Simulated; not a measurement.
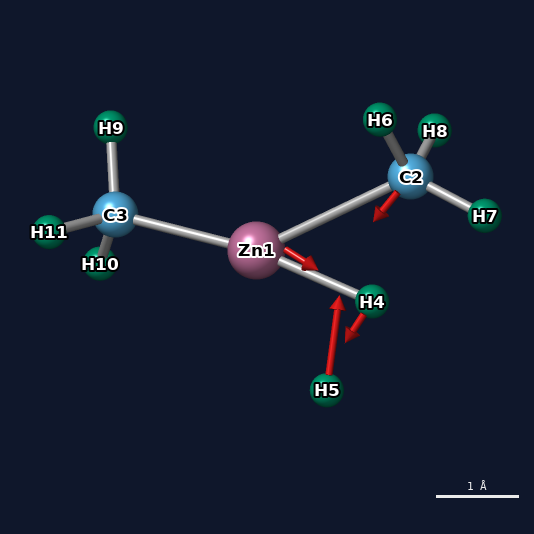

Arrows show the forces on the atoms, 0.7 Å of arrow for 1 eV/Å; forces under a tenth of the largest aren't drawn. Level of theory: PBE0-D4/def2-SVP.

> On which atom is the force largest, and how large is it?

On H5: 1.41 eV/Å.

List the force components in the frame of the picture (x right, y up, z towards the viewer), in eV/Å.

```tsv
atom	Fx	Fy	Fz
Zn1	0.58	−0.37	0.28
C2	−0.43	−0.53	−0.13
C3	0.00	0.00	0.00
H4	−0.33	−0.51	−0.08
H5	0.19	1.40	−0.07
H6	0.00	0.00	0.00
H7	0.00	0.00	0.00
H8	0.00	0.00	0.00
H9	0.00	0.00	0.00
H10	0.00	0.00	0.00
H11	0.00	0.00	0.00
```

Time and hardware: the PBE0-D4/def2-SVP run behind this (11 atoms in its input) needed 30 s of wall time on 8 threads of Arm Neoverse V2. The host was shared, so the time is rough. The program was a development build.
